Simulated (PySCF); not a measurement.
# One shape, several levels: CH2FI (fluoroiodomethane)

We compute a comparison of 6 runs (HF/STO-3G, HF/3-21G, PBE0/STO-3G, PBE0/def2-SVP, PBE/def2-SVPD, MP2/6-311G**) of CH2FI (fluoroiodomethane). Input form: a Python script.

The calculation is run with PySCF 2.14.0.

## (1) The molecule

The species is CH2FI (5 atoms), meant as a singlet with charge 0. As SMILES, `FCI`. Geometry: relaxed at PBE0-D4/def2-TZVP.

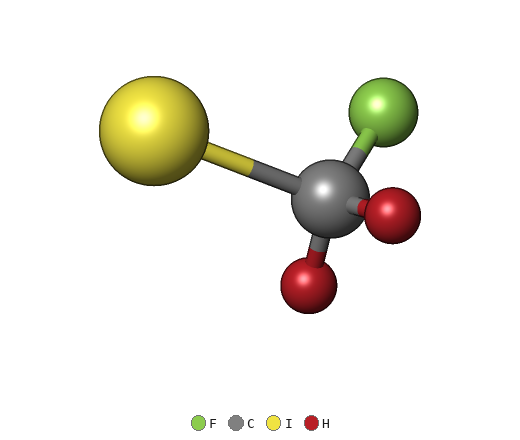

The structure, seen from a chosen angle (fluorine green, carbon grey, iodine yellow, hydrogen red).

## (2) Energy and gradient at HF/STO-3G (run 1)

run.py

```python
import pyscf.grad
from pyscf import gto, scf

system = gto.M(
    atom='''
F        1.196300       0.710900      -0.175500
C        0.160600      -0.114100       0.103400
I       -1.632300       0.547900      -0.864200
H        0.368100      -1.112000      -0.277200
H       -0.042700      -0.106200       1.172200
''',
    verbose=3,
    basis='sto-3g',
    spin=0,
    max_memory=1860,
)

hf = scf.RHF(system)
hf.conv_tol = 1e-10
hf.kernel()
if not hf.converged:
    hf = hf.newton().run(hf.mo_coeff, hf.mo_occ)

energy = hf.e_tot
print('E = %.10f Eh' % energy)
grad = hf.Gradients().kernel()
hf.analyze()
```

Started as:

```sh
$ OMP_NUM_THREADS=1 python run.py
```

What it wrote:

```text
converged SCF energy = -6987.28354067685
E = -6987.2835406769 Eh
--------------- RHF gradients ---------------
         x                y                z
0 F    -0.0245132454    -0.0155738806     0.0038648098
1 C     0.0213996289    -0.0032332481     0.0082998512
2 I     0.0055754608    -0.0004351300     0.0018810477
3 H    -0.0017142739     0.0107939297    -0.0053322540
4 H    -0.0007475703     0.0084483290    -0.0087134548
----------------------------------------------
**** MO energy ****
MO #1   energy= -1164.42488247143  occ= 2
MO #2   energy= -177.165053576018  occ= 2
MO #3   energy= -168.447470622682  occ= 2
MO #4   energy= -168.446660193818  occ= 2
MO #5   energy= -168.446648452093  occ= 2
MO #6   energy= -35.6115779980956  occ= 2
MO #7   energy= -32.5493442145697  occ= 2
MO #8   energy= -32.5452804302384  occ= 2
MO #9   energy= -32.5452296180731  occ= 2
MO #10  energy= -25.9742459637673  occ= 2
MO #11  energy= -23.3657220303176  occ= 2
MO #12  energy= -23.3646317213941  occ= 2
MO #13  energy= -23.3645884220672  occ= 2
MO #14  energy= -23.3610570938974  occ= 2
MO #15  energy= -23.3610569338483  occ= 2
MO #16  energy= -11.1574142193933  occ= 2
MO #17  energy= -6.55515561792181  occ= 2
MO #18  energy= -5.16614856731058  occ= 2
MO #19  energy= -5.1504334570935   occ= 2
MO #20  energy= -5.15026732174381  occ= 2
MO #21  energy= -1.97185333994581  occ= 2
MO #22  energy= -1.96621438079167  occ= 2
MO #23  energy= -1.96608298866506  occ= 2
MO #24  energy= -1.95219009039752  occ= 2
MO #25  energy= -1.95218819932026  occ= 2
MO #26  energy= -1.53146917651345  occ= 2
MO #27  energy= -0.92592635065435  occ= 2
MO #28  energy= -0.683463758367465 occ= 2
MO #29  energy= -0.658823390629719 occ= 2
MO #30  energy= -0.593417021692847 occ= 2
MO #31  energy= -0.528665781145783 occ= 2
MO #32  energy= -0.457892453325783 occ= 2
MO #33  energy= -0.361472001733411 occ= 2
MO #34  energy= -0.284214054852229 occ= 2
MO #35  energy= -0.280013127881848 occ= 2
MO #36  energy= 0.284294006392849  occ= 0
MO #37  energy= 0.586230669912179  occ= 0
MO #38  energy= 0.666065926063173  occ= 0
MO #39  energy= 0.669976257508579  occ= 0
 ** Mulliken atomic charges  **
charge of    0F =     -0.09011
charge of    1C =      0.00270
charge of    2I =     -0.01062
charge of    3H =      0.04901
charge of    4H =      0.04901
Dipole moment(X, Y, Z, Debye):  0.69759, -1.20737,  1.03555
```

Wall time 5.1 s (1 thread of Intel Xeon at 2.50GHz (Skylake/Cascade Lake), shared host); peak memory 0.12 GiB.

## (3) Energy and gradient at HF/3-21G (run 2)

run.py

```python
import pyscf.grad
from pyscf import gto

system = gto.M(
    atom='''
F      1.196300     0.710900    -0.175500
C      0.160600    -0.114100     0.103400
I     -1.632300     0.547900    -0.864200
H      0.368100    -1.112000    -0.277200
H     -0.042700    -0.106200     1.172200
''',
    basis='3-21g',
    max_memory=1860,
    verbose=3,
    spin=0,
    charge=0,
)

hf = system.RHF()
hf.conv_tol = 1e-10
hf.kernel()
if not hf.converged:
    hf = hf.newton().run(hf.mo_coeff, hf.mo_occ)

e_tot = hf.e_tot
print('E = %.10f Eh' % e_tot)
grad = hf.Gradients().kernel()
dip = hf.dip_moment()
pop, q = hf.mulliken_pop()
```

Started as:

```sh
$ OMP_NUM_THREADS=1 python run.py
```

What it wrote:

```text
converged SCF energy = -7024.99837883413
E = -7024.9983788341 Eh
--------------- RHF gradients ---------------
         x                y                z
0 F    -0.0225527074    -0.0191766001     0.0069199181
1 C     0.0058838645     0.0306348232    -0.0195992819
2 I     0.0176666234    -0.0075054625     0.0102149290
3 H     0.0019353854    -0.0079459904    -0.0073694499
4 H    -0.0029331659     0.0039932298     0.0098338847
----------------------------------------------
Dipole moment(X, Y, Z, Debye): -0.27165, -1.78607,  1.16239
 ** Mulliken pop  **
pop of  0 F 1s            1.98509
pop of  0 F 2s            0.44570
pop of  0 F 3s            1.55321
pop of  0 F 2px           0.74624
pop of  0 F 2py           0.81329
pop of  0 F 2pz           0.89958
pop of  0 F 3px           0.93223
pop of  0 F 3py           0.97400
pop of  0 F 3pz           1.03050
pop of  1 C 1s            1.98686
pop of  1 C 2s            0.37177
pop of  1 C 3s            1.06423
pop of  1 C 2px           0.39878
pop of  1 C 2py           0.51819
pop of  1 C 2pz           0.56896
pop of  1 C 3px           0.37992
pop of  1 C 3py           0.43361
pop of  1 C 3pz           0.56340
pop of  2 I 1s            1.99989
pop of  2 I 2s            1.99993
pop of  2 I 3s            1.99678
pop of  2 I 4s            1.99967
pop of  2 I 5s            0.95439
pop of  2 I 6s            0.98576
pop of  2 I 2px           1.99925
pop of  2 I 2py           1.99937
pop of  2 I 2pz           1.99935
pop of  2 I 3px           1.99880
pop of  2 I 3py           1.99904
pop of  2 I 3pz           1.99900
pop of  2 I 4px           1.98518
pop of  2 I 4py           1.98945
pop of  2 I 4pz           1.98873
pop of  2 I 5px           0.76637
pop of  2 I 5py           0.94267
pop of  2 I 5pz           0.91186
pop of  2 I 6px           0.48842
pop of  2 I 6py           0.95854
pop of  2 I 6pz           0.87989
pop of  2 I 3dxy          1.99982
pop of  2 I 3dyz          1.99994
pop of  2 I 3dz^2         1.99993
pop of  2 I 3dxz          1.99969
pop of  2 I 3dx2-y2       1.99977
pop of  2 I 4dxy          1.99932
pop of  2 I 4dyz          1.99976
pop of  2 I 4dz^2         1.99968
pop of  2 I 4dxz          1.99889
pop of  2 I 4dx2-y2       1.99912
pop of  3 H 1s            0.48238
pop of  3 H 2s            0.26572
pop of  4 H 1s            0.48238
pop of  4 H 2s            0.26572
 ** Mulliken atomic charges  **
charge of    0F =     -0.37985
charge of    1C =     -0.28571
charge of    2I =      0.16176
charge of    3H =      0.25190
charge of    4H =      0.25190
```

Wall time 5.7 s (1 thread of Intel Xeon at 2.50GHz (Skylake/Cascade Lake), shared host); peak memory 0.12 GiB.

Runs 3 to 5 aren't shown in full; the table further down has their settings and results.

## (4) Energy and gradient at MP2/6-311G(d,p) (run 6)

input.py

```python
# FCI
from pyscf import gto, scf, mp

mol = gto.Mole()
mol.atom = '''
F      1.196300     0.710900    -0.175500
C      0.160600    -0.114100     0.103400
I     -1.632300     0.547900    -0.864200
H      0.368100    -1.112000    -0.277200
H     -0.042700    -0.106200     1.172200
'''
mol.max_memory = 1860
mol.verbose = 4
mol.basis = '6-311g**'
mol.spin = 0
mol.build()

mf = scf.RHF(mol)
mf.conv_tol = 1e-10
mf.kernel()
if not mf.converged:
    mf = mf.newton().run(mf.mo_coeff, mf.mo_occ)

pt = mp.MP2(mf, frozen=20).run()
energy = pt.e_tot
print(f'total energy: {energy:.8f} hartree')
grad = pt.nuc_grad_method().kernel()
mf.analyze()
```

Started as:

```sh
$ OMP_NUM_THREADS=1 python input.py
```

What it wrote:

```text
PySCF version 2.14.0

[INPUT] num. atoms = 5
[INPUT] num. electrons = 70
[INPUT] charge = 0
[INPUT] spin (= nelec alpha-beta = 2S) = 0
[INPUT] symmetry False subgroup None
[INPUT] Mole.unit = angstrom
[INPUT] Symbol           X                Y                Z      unit          X                Y                Z       unit  Magmom
[INPUT]  1 F      1.196300000000   0.710900000000  -0.175500000000 AA    2.260679362817   1.343406301953  -0.331646934861 Bohr   0.0
[INPUT]  2 C      0.160600000000  -0.114100000000   0.103400000000 AA    0.303490015605  -0.215617750813   0.195397681280 Bohr   0.0
[INPUT]  3 I     -1.632300000000   0.547900000000  -0.864200000000 AA   -3.084599953128   1.035380943649  -1.633101316849 Bohr   0.0
[INPUT]  4 H      0.368100000000  -1.112000000000  -0.277200000000 AA    0.695608186452  -2.101375450516  -0.523832081729 Bohr   0.0
[INPUT]  5 H     -0.042700000000  -0.106200000000   1.172200000000 AA   -0.080691305519  -0.200688914429   2.215136963215 Bohr   0.0

[... 74 lines left out ...]
DFT Exchange-Correlation Energy =     -189.853412713128364
[... 11 lines left out ...]
MO #10  energy= -26.3092889681832  occ= 2
[... 9 lines left out ...]
MO #20  energy= -5.45947724911916  occ= 2
[... 9 lines left out ...]
MO #30  energy= -0.727175832044255 occ= 2
[... 9 lines left out ...]
MO #40  energy= 0.316978265059239  occ= 0
[... 9 lines left out ...]
MO #50  energy= 0.699305197179862  occ= 0
[... 9 lines left out ...]
MO #60  energy= 1.54078259155859   occ= 0
[... 9 lines left out ...]
MO #70  energy= 2.36307697748967   occ= 0
[... 9 lines left out ...]
MO #80  energy= 4.4353419997388    occ= 0
[... 9 lines left out ...]
MO #90  energy= 6.52957179684579   occ= 0
[... 9 lines left out ...]
MO #100 energy= 29.8858231804243   occ= 0
[... 9 lines left out ...]
MO #110 energy= 1912.10820550772   occ= 0
[... 79 lines left out ...]
pop of  2 I 3dx2-y2       1.99999
pop of  2 I 4dxy          1.99992
pop of  2 I 4dyz          1.99993
pop of  2 I 4dz^2         1.99993
pop of  2 I 4dxz          1.99992
pop of  2 I 4dx2-y2       1.99992
pop of  2 I 5dxy          0.00306
pop of  2 I 5dyz          0.00096
pop of  2 I 5dz^2         0.00082
pop of  2 I 5dxz          0.00567
pop of  2 I 5dx2-y2       0.00385
pop of  2 I 6dxy          0.00004
pop of  2 I 6dyz          0.00002
pop of  2 I 6dz^2         0.00002
pop of  2 I 6dxz          0.00005
pop of  2 I 6dx2-y2       0.00005
pop of  2 I 7dxy          0.00008
pop of  2 I 7dyz          0.00003
pop of  2 I 7dz^2         0.00003
pop of  2 I 7dxz          0.00014
pop of  2 I 7dx2-y2       0.00010
pop of  3 H 1s            0.85635
pop of  3 H 2s            0.01035
pop of  3 H 3s            0.00286
pop of  3 H 2px           0.00029
pop of  3 H 2py           0.00139
pop of  3 H 2pz           0.00032
pop of  4 H 1s            0.85635
pop of  4 H 2s            0.01035
pop of  4 H 3s            0.00286
pop of  4 H 2px           0.00022
pop of  4 H 2py           0.00014
pop of  4 H 2pz           0.00164
 ** Mulliken atomic charges  **
charge of    0F =     -0.32573
charge of    1C =      0.07123
charge of    2I =     -0.00239
charge of    3H =      0.12844
charge of    4H =      0.12844
Dipole moment(X, Y, Z, Debye): -0.00841, -1.65069,  1.14305
```

Run time: 41 s. Hardware: 1 thread of Intel Xeon at 2.50GHz (Skylake/Cascade Lake), shared host; peak memory 2.1 GiB.

## (5) All runs side by side

```csv
run,level,integration grid,core potential,energy (Eh),dipole moment (D) of the reference,HOMO energy (eV),LUMO energy (eV),wall time
1,HF/STO-3G,–,–,-6987.283541,1.74,-7.62,7.74,5.1 s
2,HF/3-21G,–,–,-7024.998379,2.15,-10.06,2.85,5.7 s
3,PBE0/STO-3G,5,–,-6989.650880,1.85,-4.93,3.16,17 s
4,PBE0/def2-SVP (core potential),5,def2-svp,-436.595551,1.66,-7.49,-0.89,31 s
5,PBE/def2-SVPD (core potential),5,def2-svp,-436.583353,1.50,-6.43,-2.09,48 s
6,MP2/6-311G**,–,–,-7055.862380,2.01,-10.20,2.34,41 s
```

## (6) What came out

| quantity | value |
| --- | --- |
| run 6: total energy | -7055.86238 Eh |
| run 6: dipole moment (Hartree–Fock density) | 2.01 D |
| run 6: HOMO energy (Hartree–Fock orbitals) | -10.20 eV |
| run 6: LUMO energy (Hartree–Fock orbitals) | 2.34 eV |
| run 6: HOMO–LUMO gap (Hartree–Fock orbitals) | 12.55 eV |
| run 6: correlation energy (20 core orbitals frozen) | -558.8 mEh |
| run 6: largest force on an atom | 0.374 eV/Å |

What this shows: Over runs 1, 2, 3, 4, 5 the dipole moment (its size) runs from 1.50 D (PBE/def2-SVPD) to 2.15 D (HF/3-21G). The two ends differ in method and basis and core potential. Over runs 1, 2, 3, 4, 5 the HOMO–LUMO gap runs from 4.35 eV (PBE/def2-SVPD) to 15.36 eV (HF/STO-3G). Totals of different functionals can't be ranked against each other. Some runs of one species differ in core potentials or relativity; totals across that change don't compare. In runs 1, 3 the basis is minimal, so the values are rough. In runs 1, 2, 3, 6 relativity is left out where basis or elements ask for it. All runs together took 2.5 min, the longest 48 s.
